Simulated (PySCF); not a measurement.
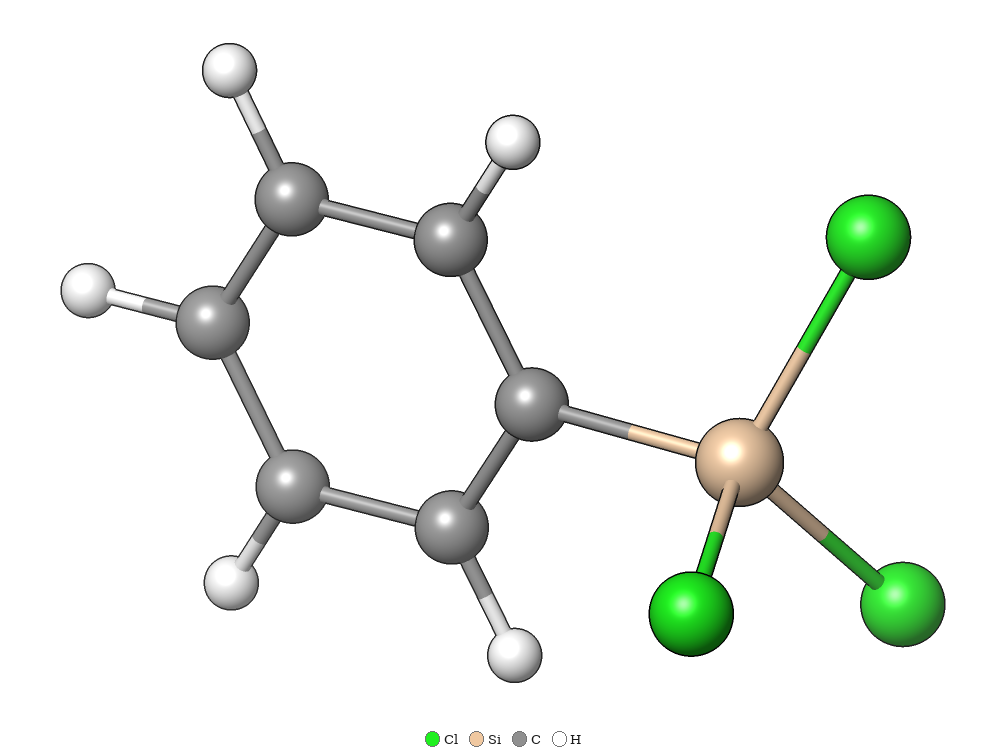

Computed geometry: PBE0-D3(BJ)/def2-SVP optimisation. No frequency run is at hand to confirm it as a minimum.

Draw it as a skeletal formula.

SMILES: Cl[Si](Cl)(Cl)c1ccccc1

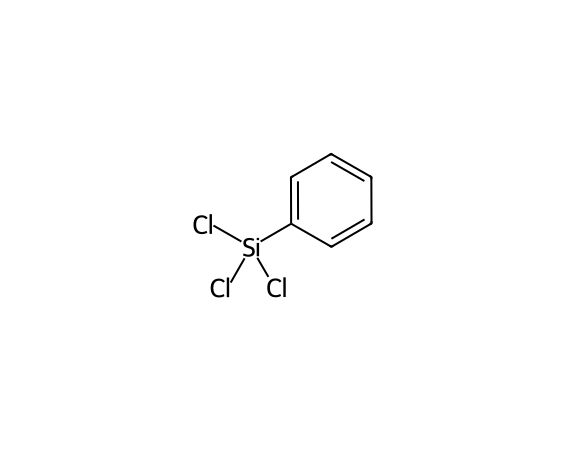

Cost: the PBE0-D3(BJ)/def2-SVP geometry optimisation behind this (15 atoms in its input) needed 1.7 min on one thread (processor not recorded).
